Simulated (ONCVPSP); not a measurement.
## Tl: pseudopotential generation

Thallium (Tl, Z = 81), core [Xe] 4f14, reference valence 5d10 6s2 (an ion of charge +1), valence charge 13. Computed at this level: ONCV potential, PBE, scalar-relativistic, made with ONCVPSP 4.0.1.

Results in brief:

- outcome: generated, with a ghost state
- cutoffs needed: 23 Ha and 29 Ha (the cutoffs at which the residual kinetic energy of the hardest occupied pseudo-wave falls to 1 and 0.1 mHa per electron)
- ghost test: GHOST(-) flagged for s at -124.2 eV, p at -57.6 eV; GHOST(+) flagged for s at 160.4 eV (flags above 300 eV left out)
- configuration tests: 2 of 4 tests not solved
- rms error of d²Exc/dni dnj: 4.92 mHa without and 0.38 mHa with the model core
- largest excitation error among the tests solved: -21 meV (all-electron minus pseudo) for 5d10 6s1
- range over which the phases arctan(r R′/R) at the test radius agree within 0.05 rad (a looser test near the poles than one of phase shifts): s: up to about 4.9 Ha; p: from about -1.5 Ha upwards; d: over the whole range computed; f: not judged, local potential alone
- hardware: 1 CPU thread, shared host
- wall time: 4 s

Remarks:

The potential has a bound ghost state, so it can't be used as it stands. Warnings of the program, in the generation or the tests: wellstate: moderately localized bound state found for n= 6 l= 1; psatom: WARNING lschvkbb convergence error n,l,iter= 1 0 33.

Input file:
```
# ATOM AND REFERENCE CONFIGURATION
# atsym  z   nc   nv     iexc    psfile
  Tl 81.00   12    2        4      upf
#
#   n    l    f
    1    0    2.00
    2    0    2.00
    2    1    6.00
    3    0    2.00
    3    1    6.00
    3    2   10.00
    4    0    2.00
    4    1    6.00
    4    2   10.00
    4    3   14.00
    5    0    2.00
    5    1    6.00
    5    2   10.00
    6    0    2.00
#
# PSEUDOPOTENTIAL AND OPTIMIZATION
# lmax
    2
#
#   l,   rc,      ep,       ncon, nbas, qcut
    0    1.85    0.00    4    7    3.20
    1    1.95    0.03    4    7    4.60
    2    1.30    0.00    4    8    7.30
#
# LOCAL POTENTIAL
# lloc, lpopt,  rc(5),   dvloc0
    4    5    1.15    0.00
#
# VANDERBILT-KLEINMAN-BYLANDER PROJECTORs
# l, nproj, debl
    0    2    0.60
    1    2    2.40
    2    2    2.30
#
# MODEL CORE CHARGE
# icmod, fcfact, rcfact
    3    4.75    1.45
#
# LOG DERIVATIVE ANALYSIS
# epsh1, epsh2, depsh
   -2.00    5.00    0.02
#
# OUTPUT GRID
# rlmax, drl
    6.00    0.01
#
# TEST CONFIGURATIONS
# ncnf
    4
# nvcnf
#   n    l    f
    3
    5    2   10.00
    6    0    2.00
    6    1    1.00
#
    2
    5    2   10.00
    6    0    1.00
#
    2
    5    2   10.00
    6    0    0.00
#
    3
    5    2    9.00
    6    0    2.00
    6    1    2.00
#
```

Command:
```bash
oncvpsp.x < Tl.dat > Tl.out
```

The program's output (extracts):
```
ONCVPSP  (Optimized Norm-Conservinng Vanderbilt PSeudopotential)
scalar-relativistic version 4.0.1

#   n    l    f        energy (Ha)
    1    0    2.00    -3.1474353E+03
    2    0    2.00    -5.6060589E+02
    2    1    6.00    -4.8210537E+02
    3    0    2.00    -1.3401580E+02
    3    1    6.00    -1.1142784E+02
    3    2   10.00    -8.8055901E+01
    4    0    2.00    -3.0119687E+01
    4    1    6.00    -2.2717470E+01
    4    2   10.00    -1.4049271E+01
    4    3   14.00    -4.4577822E+00
    5    0    2.00    -5.0817511E+00
    5    1    6.00    -3.0644896E+00
    5    2   10.00    -8.3623368E-01
    6    0    2.00    -5.9935124E-01

Reference configufation results
  iterations    22
  all-electron total energy (Ha)   -2.02457555D+04

Begin loop to  construct optimized pseudo wave functions
and semi-local pseudopoentials for all angular momenta

   Wellstate for l =  0  n =  7
     eigenvalue =   0.0006
     asymptotic potential =   0.5006
     half-point radius =  6.6513

Calculating optimized projector #   1

 for l=   0

    Fraction of norm inside rc  0.265149
    Optimizing pswf for qcut=   3.20 a_B^-1,  ecut=   5.11 Ha
    Residual kinetic energy error=  2.23D-03 Ha

    Energy error per electron        Cutoff
         Ha          eV             Ha
         0.01000     0.27211        3.90
         0.00100     0.02721        6.83
         0.00010     0.00272       29.14
         0.00001     0.00027       39.33

Calculating optimized projector #   2

 for l=   0

    Fraction of norm inside rc  0.083414
    Optimizing pswf for qcut=   3.20 a_B^-1,  ecut=   5.11 Ha
    Residual kinetic energy error=  2.49D-03 Ha

    Energy error per electron        Cutoff
         Ha          eV             Ha
         0.01000     0.27211        3.91
         0.00100     0.02721        5.71
         0.00010     0.00272       10.65
         0.00001     0.00027       31.55

WARNING wellstate: moderately localized bound state found for n= 6 l=  1
WARNING scattering state with energy  0.05000000
WARNING will be used for the first projector

   Wellstate for l =  1  n =  7
     eigenvalue =   0.0500
     asymptotic potential =   0.5500
     half-point radius =  9.1304

   Wellstate for l =  1  n =  8
     eigenvalue =   2.4500
     asymptotic potential =   2.9500
     half-point radius =  3.8128

Calculating optimized projector #   1

 for l=   1

    Fraction of norm inside rc  0.056687
    Optimizing pswf for qcut=   4.59 a_B^-1,  ecut=  10.55 Ha
    Residual kinetic energy error=  9.42D-04 Ha

    Energy error per electron        Cutoff
         Ha          eV             Ha
         0.01000     0.27211        1.47
         0.00100     0.02721       10.39
         0.00010     0.00272       35.54
         0.00001     0.00027       44.64

Calculating optimized projector #   2

 for l=   1

    Fraction of norm inside rc  0.112334
    Optimizing pswf for qcut=   4.59 a_B^-1,  ecut=  10.55 Ha
    Residual kinetic energy error=  6.84D-03 Ha

    Energy error per electron        Cutoff
         Ha          eV             Ha
         0.01000     0.27211        9.80
         0.00100     0.02721       24.65
         0.00010     0.00272       51.02
         0.00001     0.00027       60.34

   Wellstate for l =  2  n =  7
     eigenvalue =   1.4638
     asymptotic potential =   1.9638
     half-point radius =  3.9190

Calculating optimized projector #   1

 for l=   2

    Fraction of norm inside rc  0.510010
    Optimizing pswf for qcut=   7.31 a_B^-1,  ecut=  26.69 Ha
    Residual kinetic energy error=  9.98D-05 Ha

    Energy error per electron        Cutoff
         Ha          eV             Ha
         0.01000     0.27211       18.34
         0.00100     0.02721       22.60
         0.00010     0.00272       27.15
         0.00001     0.00027       86.03

Calculating optimized projector #   2

 for l=   2

    Fraction of norm inside rc  0.057093
    Optimizing pswf for qcut=   7.31 a_B^-1,  ecut=  26.69 Ha
    Residual kinetic energy error=  4.80D-05 Ha

    Energy error per electron        Cutoff
         Ha          eV             Ha
         0.01000     0.27211       16.14
         0.00100     0.02721       21.25
         0.00010     0.00272       25.59
         0.00001     0.00027       37.88

Construct Vanderbilt / Kleinmman-Bylander projectors

B matrix Hermiticity error, ll=   0
   1   2    3.3439E-05

  Orthonormal projector coefficients  1.1672E+01  5.3185E+00

B matrix Hermiticity error, ll=   1
   1   2    9.5420E-05

  Orthonormal projector coefficients  1.6218E+01  4.4229E+00

B matrix Hermiticity error, ll=   2
   1   2   -2.9522E-04

  Orthonormal projector coefficients  6.2630E+00  9.3101E-01

Model core correction analysis
  based on d2Exc/dn_idn_j

d2excae - all-electron derivatives

   -1.869956D-02   -9.724112D-03
   -9.723285D-03   -2.658774D-02

d2excps - pseudofunction derivatives with no core correction

   -2.815143D-02   -1.148803D-02
   -1.148692D-02   -2.765839D-02

rms 2nd derivative error    4.916961E-03

rmatch, rhocmatch    1.1122    7.5090

Teter function model core charge with specified parameters

d2excps - pseudofunction derivatives with core correction

   -1.840470D-02   -1.018742D-02
   -1.018675D-02   -2.635691D-02

rms 2nd derivative error    3.773888E-04

Pseudoatom total energy  -50.746133

Diagnostic tests using Vanderbilt-Kleinman-Bylander pseudopotentials
  1 or more projectors used as specified by nproj input data

   l    rcore       rmatch      e in        delta e   norm test  slope test

   0   1.8604856   1.9169740  -0.5993512  -0.0000008   1.0000506   1.0000284
run_diag: lschvkbbe ERROR   2   1   0  60  6.48771051E-04 -4.94161061E-02
   0   1.8604856   1.9169740   0.0006488  -0.0500649   0.0430140   0.0492626

   1   1.9516870   2.0109444   0.0500000   0.0000106   1.0002537   1.0002537
run_diag: lschvkbbe ERROR   2   2   1  60  2.45000001E+00  2.15500001E+00
   1   1.9516870   2.0109444   2.4500000  -0.2950000   0.0781929   0.1193658

   2   1.3072103   1.3469000  -0.8362337   0.0000049   1.0001491   1.0001811
   2   1.3072103   1.3469000   1.4637663   0.0000181   1.0004860   1.0004860

 Testing for bound ghosts
   n   l    E NL Schr. Eq   E Basis Diag.   E Cutoff

       0                       -4.565506     53.73  WARNING - GHOST(-)
   1   0       -0.599352       -0.594474     53.73

       1                       -2.118340     57.66  WARNING - GHOST(-)
   2   1       -0.300772       -0.276383     57.66

   3   2       -0.836229       -0.831431    201.30

 Testing for highly-localized positive-energy ghosts
       l    <radius>/rc     E Basis Diag.   E Cutoff

       0        0.554683        5.894407     53.73  WARNING - GHOST(+)

       1        0.348072       15.506221     57.66  WARNING - GHOST(+)

Test configuration 0

   n   l     f        eae           eps        diff
   1   0  2.0000-3147.43528570
   2   0  2.0000 -560.60588505
   2   1  6.0000 -482.10536992
   3   0  2.0000 -134.01579520
   3   1  6.0000 -111.42784467
   3   2 10.0000  -88.05590087
   4   0  2.0000  -30.11968699
   4   1  6.0000  -22.71747031
   4   2 10.0000  -14.04927118
   4   3 14.0000   -4.45778222
   5   0  2.0000   -5.08175107
   5   1  6.0000   -3.06448956
   5   2 10.0000   -0.83623368   -0.83622883    4.85D-06
   6   0  2.0000   -0.59935124   -0.59935200   -7.61D-07

    Total energies and differences
      AE_ref= -2.02457555D+04  AE_tst= -2.02457555D+04  dif=  0.00D+00
      PS_ref= -5.07461325D+01  PS_tst= -5.07461325D+01  dif=  4.26D-14
      PSP excitation error= -4.26D-14

Test configuration 1

   n   l     f        eae           eps        diff
   1   0  2.0000-3147.16675197
   2   0  2.0000 -560.33830978
   2   1  6.0000 -481.83771902
   3   0  2.0000 -133.74832276
   3   1  6.0000 -111.16036230
   3   2 10.0000  -87.78847694
   4   0  2.0000  -29.85220981
   4   1  6.0000  -22.44999218
   4   2 10.0000  -13.78181525
   4   3 14.0000   -4.19033711
   5   0  2.0000   -4.81419271
   5   1  6.0000   -2.79651690
   5   2 10.0000   -0.56909593   -0.56966224   -5.66D-04
   6   0  2.0000   -0.35081799   -0.35075341    6.46D-05
   6   1  1.0000   -0.08711200   -0.08695497    1.57D-04

    Total energies and differences
      AE_ref= -2.02457555D+04  AE_tst= -2.02459454D+04  dif= -1.90D-01
      PS_ref= -5.07461325D+01  PS_tst= -5.09359117D+01  dif= -1.90D-01
      PSP excitation error= -1.08D-04

Test configuration 2

   n   l     f        eae           eps        diff
   1   0  2.0000-3147.82865530
   2   0  2.0000 -560.99584241
   2   1  6.0000 -482.49539932
   3   0  2.0000 -134.40598825
   3   1  6.0000 -111.81804434
   3   2 10.0000  -88.44588279
   4   0  2.0000  -30.51004359
   4   1  6.0000  -23.10776652
   4   2 10.0000  -14.43941547
   4   3 14.0000   -4.84785571
   5   0  2.0000   -5.47169460
   5   1  6.0000   -3.45463327
   5   2 10.0000   -1.21852848   -1.21767740    8.51D-04
   6   0  1.0000   -0.93243611   -0.93363142   -1.20D-03

    Total energies and differences
      AE_ref= -2.02457555D+04  AE_tst= -2.02449918D+04  dif=  7.64D-01
      PS_ref= -5.07461325D+01  PS_tst= -4.99816892D+01  dif=  7.64D-01
      PSP excitation error= -7.89D-04

Test configuration 3

psatom: WARNING lschvkbb convergence error n,l,iter=   1   0  47
ea(ii),et,emin,emax -1.189748E+00 -1.205291E+00 -1.205291E+00 -1.205291E+00
run_config: WARNING for fully non-local PS atom, stg. 1
 WARNING no output for configuration 4

Test configuration 4

psatom: WARNING lschvkbb convergence error n,l,iter=   1   0  33
ea(ii),et,emin,emax -8.196439E-01 -8.282479E-01 -8.282479E-01 -8.282479E-01
run_config: WARNING for fully non-local PS atom, stg. 1
 WARNING no output for configuration 5
```

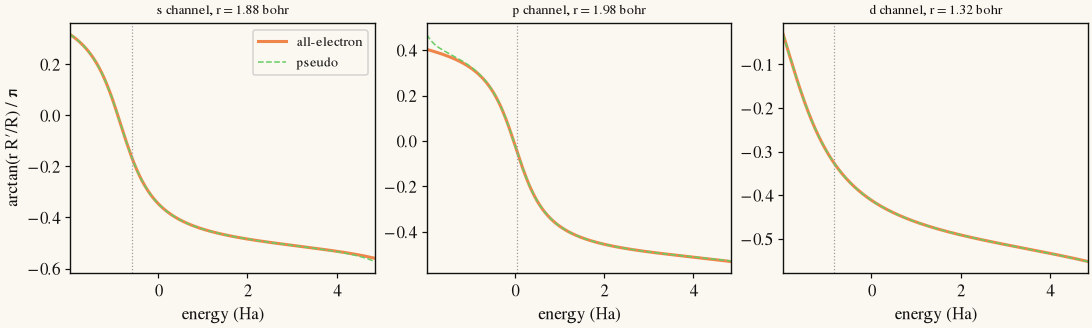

**Figure 1.** Unwrapped phase arctan(r R′/R) in units of π against energy, all-electron (solid) and pseudo (dashed); the pseudo phase is matched to the all-electron one at the reference energy. Here R(r) is the radial function. The dotted line marks the reference energy of the channel. Not drawn: f: not judged.

- Range over which the phases agree within 0.05 rad: s: up to about 4.9 Ha; p: from about -1.5 Ha upwards; d: over the whole range drawn.
- Poles, where the radial function vanishes at the test radius: s: all-electron at 2.6 Ha, pseudo at 2.6 Ha; p: all-electron at 3.5 Ha, pseudo at 3.5 Ha; d: all-electron at 2.4 Ha, pseudo at 2.4 Ha. The potential isn't sound: its ghost test gives GHOST(-) flagged for s at -124.2 eV, p at -57.6 eV; GHOST(+) flagged for s at 160.4 eV (flags above 300 eV left out).

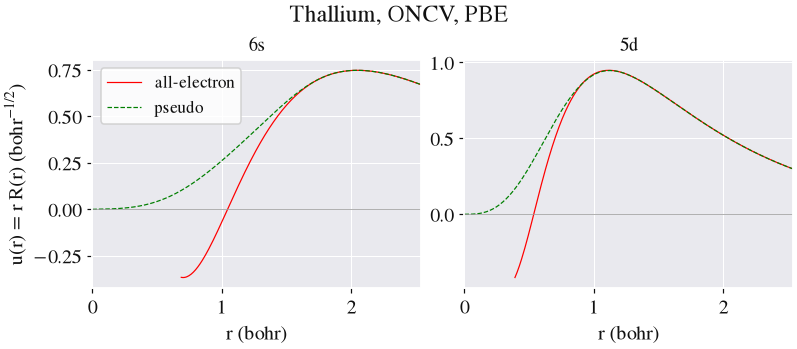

**Figure 2.** All-electron valence functions (solid) with their pseudo partners (dashed). The innermost oscillations of some all-electron curves aren't drawn. Reference configuration 5d10 6s2.

- Matching radii: 6s at 1.85 bohr; 5d at 1.30 bohr. The curves merge smoothly, so the plot gives these only roughly.
- Nodes of the pseudo-waves: 6s has no node; 5d has no node.
- Cutoffs needed: 23 Ha (loose) and 29 Ha (tight), as the cutoffs at which the residual kinetic energy of the hardest occupied pseudo-wave falls to 1 and 0.1 mHa per electron.

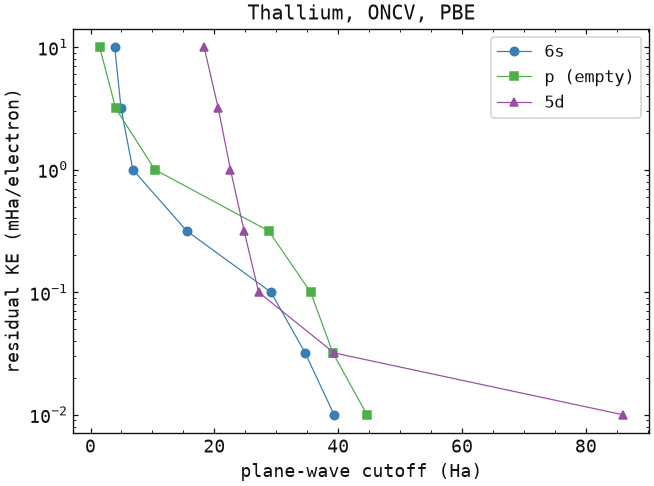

**Figure 3.** Residual kinetic energy of the pseudo-waves (the first of each channel, and further valence shells) beyond the plane-wave cutoff, as the generator prints it.

- Cutoffs for 1 mHa per electron: 5d: 23 Ha; p (empty): 10 Ha; 6s: 6.8 Ha.
- Cutoffs for the occupied states: 23 Ha for 1 mHa and 29 Ha for 0.1 mHa per electron. The first is set by 5d.
- Hardest wave at 1 mHa per electron: 5d, with rc = 1.30 bohr and qcut = 7.3 1/bohr. The optimisation minimises, but can't always remove, the kinetic energy above qcut²/2 = 26.6 Ha, and a larger rc would as a rule soften the wave at some cost in transferability.
